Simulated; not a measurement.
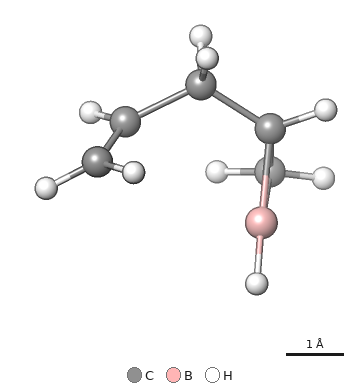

Starting structure of C5H9B (coarse preliminary run). A ball-and-stick model, seen at a tilt.

The start comes from a force field.

The calculation used RKS PBE-D4/def2-SVP.

The input:
```yaml
crystal:
  periodic: [false, false, false]
  atoms:
    - {symbol: C, position_ang: [-0.515800, -2.043700, -0.631500]}
    - {symbol: C, position_ang: [0.402500, -1.389700, 0.040900]}
    - {symbol: C, position_ang: [1.024500, -0.118600, -0.475600]}
    - {symbol: C, position_ang: [0.331100, 1.195000, -0.248600]}
    - {symbol: B, position_ang: [-1.317300, 1.103700, 0.102400]}
    - {symbol: C, position_ang: [-0.125100, 1.486000, 1.149300]}
    - {symbol: H, position_ang: [-0.904400, -1.585300, -1.575000]}
    - {symbol: H, position_ang: [-0.959800, -2.901800, -0.272700]}
    - {symbol: H, position_ang: [0.771500, -1.817800, 1.004700]}
    - {symbol: H, position_ang: [2.040900, -0.004400, 0.069600]}
    - {symbol: H, position_ang: [1.261700, -0.228400, -1.525600]}
    - {symbol: H, position_ang: [0.587900, 2.085600, -0.809700]}
    - {symbol: H, position_ang: [-2.502700, 0.959200, -0.169800]}
    - {symbol: H, position_ang: [0.012100, 0.684200, 1.923300]}
    - {symbol: H, position_ang: [-0.128900, 2.525300, 1.447700]}
basis:
  gaussian: {orbitals: def2-SVP}
hamiltonian: {xc: pbe, dispersion: d4}
relax: {f_tol: 0.03, max_steps: 200}
```

Run as
```bash
dft run in.yaml --threads 4 --pin off --events-out ev --progress --plain --max-ram 10444MiB
```

Question: Predict the outcome.

Answer: The energy falls by 16.7 kcal/mol in 18 accepted moves (19 points after the start). Largest force component: 3.2 eV/Å at the start, 0.016 eV/Å at the end. The line search rejected the trial step at point 12 of the run, counted from 0. The forces were under the threshold at step 7 (counted from 0), but the run went on from there. The atom that moves furthest after the best rigid fit is H7 (0.71 Å). Largest moves by element: H 0.71 Å, C 0.25 Å, B 0.24 Å. Some distances before and after: C4–B5 1.688 → 1.543 Å, B5–C6 1.632 → 1.539 Å, C1–H8 1.031 → 1.101 Å, C4–C6 1.499 → 1.552 Å. Bond angles that change, for instance: C3–C4–H12 122.1° → 112.6°, B5–C6–H15 113.6° → 121.6°, H14–C6–H15 119.8° → 111.8°. Among other motions, torsion angles change about C2–C3 by about 30°.

The structure at the end:

```xyz
15

C    -0.3802   -2.2447   -0.6681
C     0.3243   -1.3220    0.0106
C     0.9522   -0.0927   -0.5918
C     0.2744    1.2160   -0.1740
B    -1.2335    1.3263    0.1337
C    -0.2118    1.4932    1.2731
H    -0.5359   -2.1627   -1.7573
H    -0.8288   -3.1142   -0.1633
H     0.4474   -1.4512    1.1021
H     2.0286   -0.0589   -0.3019
H     0.9207   -0.1715   -1.6996
H     0.7356    2.1042   -0.6481
H    -2.3830    1.2509   -0.2218
H    -0.1519    0.6923    2.0337
H     0.0202    2.4842    1.7021
```

The end point in the same view:

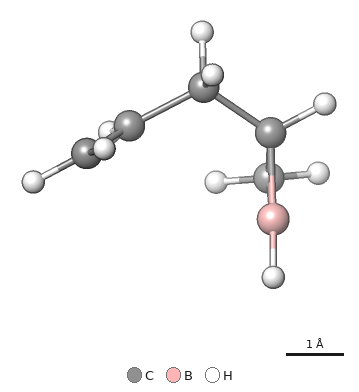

Timing: the run behind this (15 atoms in its input) took 30 s of wall time on 4 threads of Arm Neoverse V2. The host was shared with other jobs. The program was a development build.
